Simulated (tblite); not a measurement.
**Geometry relaxation, with input and output: C$_{7}$H$_{13}$ (charge +1)**

System: C$_{7}$H$_{13}$, charge +1, SMILES C[C+]1CCC[C@@H]1C.
Method: GFN2-xTB geometry optimisation, gas phase (tblite 0.8.0).

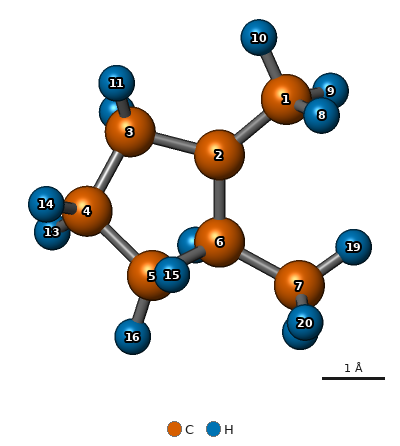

*The input geometry (ball-and-stick view, seen on its broad side; atoms are numbered from 1 in the order of the input).*

Bond lengths as drawn: C–C 1.46 to 1.52 Å and C–H 1.09 to 1.13 Å.

## Input
```
{"job": {"xc": "GFN2-xTB", "basis": "xTB", "kind": "relax"}, "charge": 1, "multiplicity": 1}
C     -1.141400     1.778800     0.433600
C     -0.627000     0.500300    -0.060900
C     -1.478300    -0.718000    -0.311500
C     -0.529000    -1.864600    -0.135800
C      0.791600    -1.281900     0.328800
C      0.749200     0.060500    -0.388100
C      1.843400     0.999400    -0.010700
H     -0.795800     2.084800     1.432900
H     -0.936100     2.622000    -0.277100
H     -2.260000     1.693300     0.489000
H     -2.371700    -0.750800     0.319100
H     -1.741400    -0.645900    -1.401700
H     -0.311300    -2.377600    -1.090100
H     -0.952200    -2.571400     0.608900
H      0.776400    -1.138800     1.415600
H      1.652700    -1.880600    -0.014800
H      0.768700    -0.164500    -1.478800
H      2.643000     0.872500    -0.794000
H      1.572000     2.061000    -0.023600
H      2.341900     0.732400     0.956100
```

The first line tells a small driver script what to run in tblite; the rest is the geometry in Å.

Run on 1 CPU thread, shared host.

Launch command:
```bash
OMP_NUM_THREADS=1 python <driver script> task.json out
```

## Output
```
step      E/eV     max force
  0    -575.32711    2.371
  1    -575.55989    0.775
  2    -575.63663    0.707
  3    -575.70876    0.525
  4    -575.74927    0.411
  5    -575.77394    0.315
  6    -575.79250    0.292
  7    -575.80776    0.343
  8    -575.81878    0.310
  9    -575.82797    0.242
 10    -575.83637    0.196
 11    -575.84444    0.175
 12    -575.85203    0.188
 13    -575.85927    0.222
 14    -575.86690    0.207
 15    -575.87587    0.204
 16    -575.88628    0.252
 17    -575.89700    0.242
 18    -575.90739    0.246
 19    -575.91855    0.269
 20    -575.93237    0.326
 21    -575.94971    0.373
 22    -575.96779    0.312
 23    -575.98216    0.283
 24    -575.99189    0.275
 25    -575.99984    0.224
 26    -576.00770    0.218
 27    -576.01411    0.305
 28    -576.02158    0.192
 29    -576.02967    0.188
 30    -576.03661    0.187
 31    -576.04375    0.214
 32    -576.05083    0.189
 33    -576.05762    0.182
 34    -576.06516    0.221
 35    -576.07340    0.220
 36    -576.08094    0.210
 37    -576.08487    0.211
 38    -576.09088    0.231
 39    -576.09532    0.165
 40    -576.10469    0.210
 41    -576.10736    0.159
 42    -576.11106    0.120
 43    -576.11249    0.084
 44    -576.11371    0.078
 45    -576.11450    0.068
 46    -576.11519    0.058
 47    -576.11568    0.062
 48    -576.11607    0.055
 49    -576.11635    0.038
 50    -576.11654    0.031
 51    -576.11669    0.029
 52    -576.11682    0.028
 53    -576.11696    0.023
 54    -576.11709    0.022
 55    -576.11719    0.022
 56    -576.11728    0.028
 57    -576.11738    0.029
 58    -576.11751    0.024
 59    -576.11764    0.025
 60    -576.11776    0.025
 61    -576.11786    0.021
 62    -576.11796    0.021
 63    -576.11807    0.025
 64    -576.11817    0.023
 65    -576.11825    0.021
 66    -576.11831    0.018
 67    -576.11837    0.016
 68    -576.11843    0.015
 69    -576.11848    0.017
 70    -576.11853    0.014
 71    -576.11857    0.014
 72    -576.11861    0.016
 73    -576.11867    0.017
 74    -576.11874    0.021
 75    -576.11884    0.020
 76    -576.11894    0.020
 77    -576.11901    0.019
 78    -576.11908    0.017
 79    -576.11915    0.019
 80    -576.11922    0.018
 81    -576.11927    0.012
 82    -576.11930    0.012
 83    -576.11932    0.009
 84    -576.11934    0.011
 85    -576.11936    0.009
 86    -576.11938    0.006
 87    -576.11938    0.006
 88    -576.11939    0.006
 89    -576.11940    0.007
 90    -576.11941    0.006
 91    -576.11942    0.007
 92    -576.11942    0.007
 93    -576.11943    0.008
 94    -576.11944    0.010
 95    -576.11946    0.009
 96    -576.11947    0.008
 97    -576.11948    0.010
 98    -576.11950    0.011
 99    -576.11951    0.010
100    -576.11953    0.010
101    -576.11954    0.007
102    -576.11955    0.006
103    -576.11956    0.007
104    -576.11957    0.008
105    -576.11957    0.007
106    -576.11958    0.006
107    -576.11959    0.005
108    -576.11959    0.006
109    -576.11960    0.006
110    -576.11961    0.009
111    -576.11961    0.008
112    -576.11962    0.006
113    -576.11962    0.005
114    -576.11962    0.004
115    -576.11963    0.003
116    -576.11963    0.004
117    -576.11963    0.002
```

## Trajectory as extended XYZ (Å, eV, eV/Å), 11 of the 12 frames kept, from step=0 to step=117
```
20
Properties=species:S:1:pos:R:3:forces:R:3 step=0 energy=-575.32711
C    -1.1414    1.7788    0.4336   -1.2190  -0.3600  -0.8510
C    -0.6270    0.5003   -0.0609   -0.4890  -0.6880  -0.4650
C    -1.4783   -0.7180   -0.3115    0.1560   1.8670  -0.2290
C    -0.5290   -1.8646   -0.1358   -0.0540  -2.0600   0.1040
C     0.7916   -1.2819    0.3288    0.1710  -0.3480  -0.0010
C     0.7492    0.0605   -0.3881   -0.5830   1.1390   0.4520
C     1.8434    0.9994   -0.0107    2.2840   0.3600  -0.5240
H    -0.7958    2.0848    1.4329    0.2850  -0.1990  -0.4530
H    -0.9361    2.6220   -0.2771    0.2800  -0.6200   0.6180
H    -2.2600    1.6933    0.4890    0.8320   0.1520   0.0960
H    -2.3717   -0.7508    0.3191    0.0350   0.0070  -0.3610
H    -1.7414   -0.6459   -1.4017   -0.4070   0.0960   0.8660
H    -0.3113   -2.3776   -1.0901   -0.4870  -0.0970   0.4440
H    -0.9522   -2.5714    0.6089    0.3620   0.1020  -0.6610
H     0.7764   -1.1388    1.4156    0.3600  -0.0900  -0.2220
H     1.6527   -1.8806   -0.0148   -0.3260   0.2910   0.5120
H     0.7687   -0.1645   -1.4788   -0.0320   0.2210   0.4240
H     2.6430    0.8725   -0.7940   -0.4640   0.3110   0.8500
H     1.5720    2.0610   -0.0236   -0.0100  -0.4110   0.1450
H     2.3419    0.7324    0.9561   -0.6950   0.3280  -0.7440
20
Properties=species:S:1:pos:R:3:forces:R:3 step=10 energy=-575.83637
C    -1.1841    1.7405    0.3587    0.1210  -0.0490  -0.0110
C    -0.6550    0.4750   -0.0936    0.1020   0.0510  -0.1330
C    -1.4872   -0.7071   -0.3061    0.0750  -0.0650   0.0850
C    -0.5416   -1.9206   -0.1462   -0.0510   0.1170  -0.0190
C     0.7860   -1.2947    0.3219   -0.0540   0.1170  -0.1320
C     0.7457    0.1153   -0.3350   -0.0020  -0.0170   0.0100
C     1.9064    1.0501   -0.0100   -0.1860  -0.0590   0.0200
H    -0.7155    1.9659    1.3288   -0.0340  -0.0080  -0.0660
H    -0.8712    2.5765   -0.2752    0.0100  -0.0500   0.0030
H    -2.2670    1.7237    0.4746    0.0740   0.0820  -0.0530
H    -2.3796   -0.7270    0.3253    0.1110  -0.0640   0.0660
H    -1.8873   -0.6172   -1.3318   -0.0250  -0.0900   0.1510
H    -0.4129   -2.4497   -1.0888    0.0500   0.0370  -0.0370
H    -0.9315   -2.6368    0.5715   -0.0100   0.0180   0.0460
H     0.8133   -1.1741    1.4107   -0.0320  -0.0770  -0.1680
H     1.6689   -1.8548    0.0198   -0.1010   0.0010  -0.0280
H     0.7620   -0.0810   -1.4268    0.0420   0.0420   0.1420
H     2.6985    0.9279   -0.7416    0.0400  -0.0620  -0.0070
H     1.6204    2.0971   -0.0192   -0.0740   0.0020   0.0350
H     2.3266    0.8017    0.9599   -0.0570   0.0740   0.0970
20
Properties=species:S:1:pos:R:3:forces:R:3 step=21 energy=-575.94971
C    -1.1254    1.7687    0.2492    0.0520  -0.0560   0.0040
C    -0.6608    0.4659   -0.1479    0.0510  -0.2110  -0.0280
C    -1.5002   -0.7261   -0.2309    0.0370  -0.2120   0.0530
C    -0.5425   -1.9335   -0.1924    0.0300  -0.0490   0.0700
C     0.8049   -1.3291    0.2391   -0.1100   0.0290  -0.1190
C     0.7424    0.1115   -0.3411    0.0990  -0.2270   0.0120
C     1.8354    1.0784    0.0801    0.0160   0.0080   0.0150
H    -0.6671    1.9441    1.2287   -0.0380   0.0610   0.2040
H    -0.7003    2.5719   -0.3516   -0.0660   0.0620  -0.1670
H    -2.2035    1.8488    0.3341   -0.0610   0.0530  -0.0900
H    -2.2183   -0.7540    0.5989    0.0170   0.0870  -0.0970
H    -2.1245   -0.7252   -1.1394    0.0570   0.1480   0.1960
H    -0.4644   -2.4303   -1.1638   -0.0010   0.1680   0.1050
H    -0.8819   -2.6741    0.5305    0.0000  -0.0300  -0.1070
H     0.8489   -1.2655    1.3364    0.1510  -0.0470  -0.3380
H     1.6550   -1.9044   -0.1376   -0.1420   0.2100   0.1720
H     0.8381    0.0040   -1.4392   -0.1350  -0.0780   0.0400
H     2.7181    0.9223   -0.5332    0.0490   0.0090   0.0720
H     1.5167    2.1063   -0.0390    0.0680   0.1370  -0.0740
H     2.1244    0.9310    1.1162   -0.0750  -0.0650   0.0770
20
Properties=species:S:1:pos:R:3:forces:R:3 step=31 energy=-576.04375
C    -1.0888    1.7874    0.1569   -0.0740  -0.0220  -0.0800
C    -0.6484    0.4461   -0.1388   -0.0880  -0.1170   0.0770
C    -1.4859   -0.7401   -0.0964   -0.0870  -0.1010  -0.0390
C    -0.5366   -1.9445   -0.2186    0.0090  -0.0570   0.0010
C     0.8380   -1.3650    0.1523   -0.0980  -0.0510  -0.0180
C     0.7468    0.0893   -0.3580    0.0240   0.0320   0.0390
C     1.7761    1.0815    0.1521    0.1750   0.0690   0.1010
H    -0.7201    1.9933    1.1721   -0.0360   0.1180  -0.0300
H    -0.5969    2.5182   -0.4844    0.0110   0.1010   0.0220
H    -2.1651    1.9299    0.1374   -0.0570  -0.0770   0.0150
H    -2.0694   -0.7410    0.8357    0.1070  -0.0440  -0.0100
H    -2.2663   -0.7119   -0.8687    0.0340   0.0150   0.0120
H    -0.5215   -2.3273   -1.2432   -0.0280   0.0990   0.0920
H    -0.8328   -2.7670    0.4329    0.0570   0.0920  -0.0540
H     0.9686   -1.3487    1.2381    0.0490  -0.0520  -0.1200
H     1.6644   -1.9149   -0.2974   -0.0930   0.0680   0.0910
H     0.8214    0.0243   -1.4587    0.0310   0.0650  -0.0360
H     2.7647    0.8853   -0.2560   -0.0740  -0.1010   0.0400
H     1.5144    2.1065   -0.0973    0.0700  -0.0350  -0.1010
H     1.8320    1.0093    1.2369    0.0670  -0.0040  -0.0030
20
Properties=species:S:1:pos:R:3:forces:R:3 step=42 energy=-576.11106
C    -1.1398    1.8031    0.0696    0.0070  -0.0410  -0.0070
C    -0.6537    0.4494   -0.0895   -0.0050   0.0080   0.0600
C    -1.4723   -0.7494    0.0087   -0.0400   0.0150   0.0210
C    -0.5352   -1.9351   -0.2560   -0.0240   0.0470  -0.0150
C     0.8501   -1.3817    0.0846    0.0190   0.0700  -0.0130
C     0.7445    0.1040   -0.3112    0.0080   0.0380  -0.0140
C     1.8021    1.0578    0.2309    0.0080  -0.0080   0.0150
H    -0.8550    2.1378    1.0799   -0.0620  -0.0270  -0.0990
H    -0.6284    2.5010   -0.5978   -0.0340  -0.0250   0.0250
H    -2.2197    1.8837   -0.0359    0.0240   0.0310   0.0590
H    -1.8947   -0.8048    1.0216    0.0500   0.0690   0.0360
H    -2.3571   -0.7039   -0.6336   -0.0120  -0.0290  -0.0290
H    -0.5936   -2.2065   -1.3098    0.0600  -0.0480  -0.0220
H    -0.7835   -2.8120    0.3355   -0.0340   0.0120  -0.0150
H     1.0507   -1.4475    1.1550   -0.0200  -0.0270  -0.0080
H     1.6454   -1.9003   -0.4424    0.0260   0.0150  -0.0040
H     0.8213    0.1486   -1.4155   -0.0250  -0.0590  -0.0210
H     2.7903    0.6786   -0.0129    0.0010   0.0180   0.0250
H     1.7048    2.0535   -0.1970    0.0280  -0.0490   0.0150
H     1.7185    1.1344    1.3127    0.0270  -0.0100  -0.0090
20
Properties=species:S:1:pos:R:3:forces:R:3 step=63 energy=-576.11807
C    -1.1581    1.8030    0.0499   -0.0050   0.0030   0.0100
C    -0.6573    0.4551   -0.0969    0.0120   0.0040   0.0110
C    -1.4691   -0.7464    0.0176    0.0120   0.0010  -0.0110
C    -0.5339   -1.9267   -0.2725    0.0070  -0.0140  -0.0050
C     0.8495   -1.3753    0.0802   -0.0110  -0.0210   0.0070
C     0.7433    0.1106   -0.3100    0.0090  -0.0060   0.0040
C     1.8104    1.0451    0.2443    0.0110   0.0060  -0.0020
H    -0.8669    2.1518    1.0500    0.0010   0.0140   0.0000
H    -0.6674    2.5033   -0.6286   -0.0020  -0.0210  -0.0070
H    -2.2399    1.8740   -0.0333   -0.0040   0.0000   0.0010
H    -1.8241   -0.7833    1.0583    0.0010  -0.0070   0.0110
H    -2.3839   -0.7187   -0.5799   -0.0150   0.0020  -0.0100
H    -0.5801   -2.1848   -1.3313   -0.0090   0.0090   0.0020
H    -0.7904   -2.8132    0.3011    0.0040   0.0070  -0.0050
H     1.0401   -1.4533    1.1514   -0.0030   0.0060   0.0010
H     1.6524   -1.8866   -0.4442   -0.0100   0.0090   0.0050
H     0.8156    0.1451   -1.4157    0.0070   0.0010  -0.0050
H     2.7946    0.6415    0.0243   -0.0040   0.0100   0.0020
H     1.7479    2.0383   -0.1916    0.0000   0.0060  -0.0020
H     1.7121    1.1311    1.3240   -0.0010  -0.0100  -0.0070
20
Properties=species:S:1:pos:R:3:forces:R:3 step=74 energy=-576.11874
C    -1.1590    1.8018    0.0503    0.0000  -0.0020   0.0040
C    -0.6562    0.4546   -0.0953    0.0080   0.0030  -0.0170
C    -1.4682   -0.7466    0.0173   -0.0050   0.0020   0.0080
C    -0.5340   -1.9254   -0.2800   -0.0120  -0.0060   0.0020
C     0.8461   -1.3757    0.0838    0.0010  -0.0010   0.0040
C     0.7446    0.1098   -0.3107    0.0170   0.0020   0.0070
C     1.8112    1.0446    0.2452    0.0140   0.0150   0.0020
H    -0.8527    2.1664    1.0402    0.0050   0.0060  -0.0120
H    -0.6802    2.4921   -0.6471   -0.0110  -0.0010   0.0020
H    -2.2422    1.8668   -0.0180    0.0020   0.0100  -0.0010
H    -1.8120   -0.7868    1.0622   -0.0030  -0.0060   0.0040
H    -2.3899   -0.7165   -0.5704    0.0110   0.0020  -0.0030
H    -0.5796   -2.1752   -1.3407    0.0080   0.0070  -0.0040
H    -0.7915   -2.8152    0.2868   -0.0060  -0.0140   0.0020
H     1.0234   -1.4483    1.1576    0.0050  -0.0080   0.0040
H     1.6542   -1.8891   -0.4292    0.0020   0.0030  -0.0060
H     0.8233    0.1419   -1.4160   -0.0120   0.0010   0.0050
H     2.7972    0.6495    0.0170   -0.0150  -0.0030   0.0060
H     1.7431    2.0416   -0.1823   -0.0120  -0.0070   0.0040
H     1.7172    1.1203    1.3263    0.0040  -0.0030  -0.0110
20
Properties=species:S:1:pos:R:3:forces:R:3 step=85 energy=-576.11936
C    -1.1598    1.8025    0.0473    0.0020  -0.0060   0.0000
C    -0.6555    0.4546   -0.0899    0.0030  -0.0040  -0.0070
C    -1.4675   -0.7471    0.0197   -0.0040   0.0000   0.0030
C    -0.5338   -1.9244   -0.2861   -0.0040   0.0030   0.0010
C     0.8444   -1.3790    0.0912    0.0030   0.0070  -0.0030
C     0.7454    0.1078   -0.3009    0.0030   0.0020  -0.0020
C     1.8126    1.0449    0.2487   -0.0030   0.0020  -0.0010
H    -0.8277    2.1895    1.0196    0.0010   0.0020   0.0000
H    -0.7023    2.4814   -0.6755   -0.0030  -0.0040  -0.0020
H    -2.2444    1.8640    0.0013    0.0020   0.0030   0.0030
H    -1.8057   -0.7939    1.0663   -0.0060   0.0010  -0.0020
H    -2.3901   -0.7134   -0.5657   -0.0020  -0.0010   0.0010
H    -0.5724   -2.1588   -1.3506    0.0020   0.0020  -0.0030
H    -0.7968   -2.8219    0.2662    0.0010  -0.0020   0.0060
H     1.0145   -1.4573    1.1659    0.0020   0.0000  -0.0020
H     1.6556   -1.8900   -0.4194    0.0010   0.0000  -0.0020
H     0.8195    0.1376   -1.4069   -0.0010  -0.0010   0.0030
H     2.7982    0.6581    0.0070   -0.0020  -0.0030   0.0030
H     1.7299    2.0433   -0.1722    0.0030   0.0010   0.0040
H     1.7307    1.1128    1.3310    0.0010  -0.0010   0.0000
20
Properties=species:S:1:pos:R:3:forces:R:3 step=95 energy=-576.11946
C    -1.1607    1.8023    0.0467    0.0030  -0.0040  -0.0020
C    -0.6567    0.4543   -0.0892    0.0050  -0.0020  -0.0070
C    -1.4685   -0.7474    0.0203    0.0040   0.0010   0.0010
C    -0.5337   -1.9238   -0.2858    0.0020   0.0000   0.0000
C     0.8448   -1.3781    0.0909    0.0010   0.0020  -0.0040
C     0.7448    0.1087   -0.3005    0.0010  -0.0020   0.0000
C     1.8127    1.0443    0.2506   -0.0070  -0.0010  -0.0010
H    -0.8201    2.1951    1.0136    0.0000   0.0020   0.0020
H    -0.7085    2.4767   -0.6838   -0.0060   0.0020  -0.0020
H    -2.2455    1.8635    0.0082    0.0030   0.0030   0.0030
H    -1.8091   -0.7937    1.0660    0.0010  -0.0020   0.0040
H    -2.3910   -0.7145   -0.5655    0.0020   0.0010  -0.0040
H    -0.5714   -2.1561   -1.3509   -0.0020  -0.0040  -0.0020
H    -0.7952   -2.8226    0.2651   -0.0030   0.0010   0.0050
H     1.0171   -1.4574    1.1653   -0.0030   0.0010  -0.0040
H     1.6554   -1.8886   -0.4214   -0.0010   0.0010   0.0000
H     0.8199    0.1386   -1.4064   -0.0030   0.0030   0.0060
H     2.7973    0.6554    0.0083    0.0010   0.0020   0.0020
H     1.7318    2.0437   -0.1677    0.0020   0.0010  -0.0030
H     1.7313    1.1105    1.3329   -0.0010  -0.0030   0.0050
20
Properties=species:S:1:pos:R:3:forces:R:3 step=106 energy=-576.11958
C    -1.1612    1.8025    0.0465    0.0010   0.0000   0.0000
C    -0.6569    0.4546   -0.0901   -0.0010  -0.0010  -0.0040
C    -1.4684   -0.7473    0.0182    0.0040  -0.0030  -0.0010
C    -0.5336   -1.9245   -0.2852    0.0050  -0.0020   0.0010
C     0.8454   -1.3773    0.0881   -0.0030  -0.0040   0.0000
C     0.7448    0.1097   -0.3011   -0.0020  -0.0020   0.0000
C     1.8124    1.0429    0.2546   -0.0010   0.0000   0.0020
H    -0.8038    2.2035    1.0038    0.0000   0.0010   0.0020
H    -0.7236    2.4726   -0.6969    0.0000   0.0000   0.0000
H    -2.2465    1.8630    0.0248    0.0010  -0.0040   0.0010
H    -1.8120   -0.7938    1.0630    0.0000   0.0030   0.0010
H    -2.3893   -0.7147   -0.5704    0.0020   0.0030   0.0000
H    -0.5733   -2.1622   -1.3492    0.0000   0.0010   0.0050
H    -0.7939   -2.8207    0.2709   -0.0010   0.0050  -0.0030
H     1.0190   -1.4566    1.1622    0.0010   0.0000  -0.0030
H     1.6559   -1.8872   -0.4250   -0.0050   0.0010  -0.0020
H     0.8202    0.1441   -1.4066    0.0030  -0.0040  -0.0010
H     2.7972    0.6539    0.0129    0.0000   0.0030   0.0000
H     1.7332    2.0438   -0.1605    0.0010   0.0010  -0.0010
H     1.7293    1.1043    1.3371   -0.0020   0.0020   0.0030
20
Properties=species:S:1:pos:R:3:forces:R:3 step=117 energy=-576.11963
C    -1.1609    1.8022    0.0456    0.0010   0.0010   0.0020
C    -0.6560    0.4546   -0.0913   -0.0020  -0.0010   0.0010
C    -1.4679   -0.7468    0.0184   -0.0010  -0.0020   0.0000
C    -0.5342   -1.9246   -0.2850   -0.0010   0.0000   0.0000
C     0.8457   -1.3782    0.0859    0.0000   0.0000   0.0010
C     0.7456    0.1094   -0.3016    0.0000   0.0010   0.0000
C     1.8112    1.0432    0.2573    0.0020   0.0010   0.0010
H    -0.7983    2.2067    0.9995    0.0000   0.0000   0.0000
H    -0.7289    2.4709   -0.7024   -0.0010  -0.0010   0.0000
H    -2.2464    1.8603    0.0300    0.0020   0.0010  -0.0010
H    -1.8102   -0.7917    1.0638    0.0000   0.0010  -0.0010
H    -2.3895   -0.7134   -0.5691    0.0020   0.0000   0.0010
H    -0.5754   -2.1636   -1.3485   -0.0010   0.0010   0.0000
H    -0.7949   -2.8199    0.2723    0.0010   0.0010  -0.0010
H     1.0222   -1.4591    1.1593    0.0010  -0.0010   0.0010
H     1.6541   -1.8879   -0.4306    0.0010  -0.0010   0.0010
H     0.8240    0.1444   -1.4067    0.0000   0.0010  -0.0020
H     2.7970    0.6546    0.0195    0.0000   0.0000   0.0000
H     1.7334    2.0437   -0.1591   -0.0010  -0.0010  -0.0010
H     1.7242    1.1060    1.3395   -0.0020   0.0000   0.0000
```

## Key numbers

| quantity | value |
| --- | --- |
| outcome | converged |
| total energy | −576.1196 eV |
| wall time | 0.68 s |
| peak memory | 0.19 GiB |

Hardware: one thread of Arm Neoverse V1. The machine was shared with other jobs.
